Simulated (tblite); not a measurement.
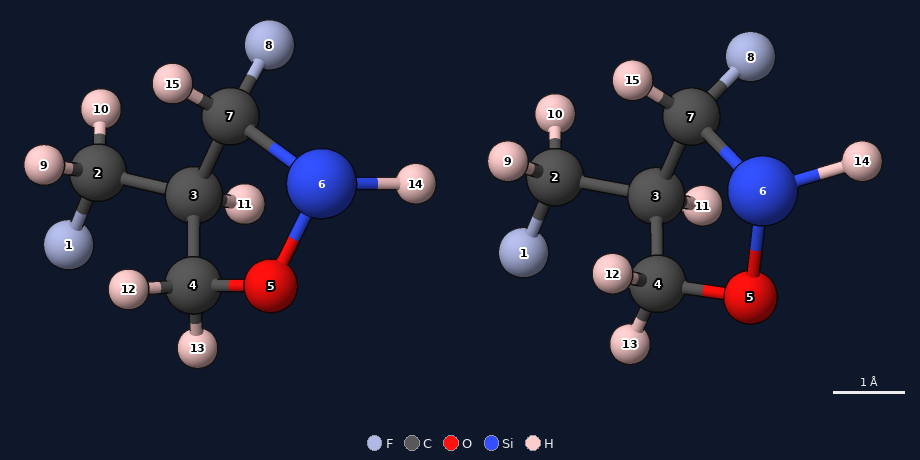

Two geometries of C₄H₇F₂OSi (multiplicity 2), drawn at one scale. One is the start of a relaxation, the other its converged end. A ball-and-stick model, seen at a tilt.

Computed with GFN2-xTB geometry optimisation, gas phase (tblite 0.8.0). 

Which of the two is the end point?

The left one is the relaxed one. The energy falls by 0.833 eV in 66 geometry steps. The atom that moves furthest after the best rigid fit is H14 (0.75 Å). Largest moves by element: H 0.75 Å, O 0.66 Å, F 0.34 Å, Si 0.29 Å, C 0.15 Å. Near-neighbour distances that change, for instance: O5–Si6 1.739 → 1.642 Å, Si6–C7 1.877 → 1.938 Å, C3–C4 1.487 → 1.535 Å, C2–H9 1.116 → 1.096 Å. Among the angles between lasting bonds that change: C4–O5–Si6 97.3° → 116.1°, F8–C7–H15 113.7° → 105.6°, F1–C2–H9 111.9° → 106.7°.

The GFN2-xTB geometry optimisation behind this (15 atoms in its input) took 0.47 s of wall time on one thread of Intel Xeon at 2.6 GHz, with a peak memory of 0.18 GiB. The host was shared with other jobs, which can slow a run.
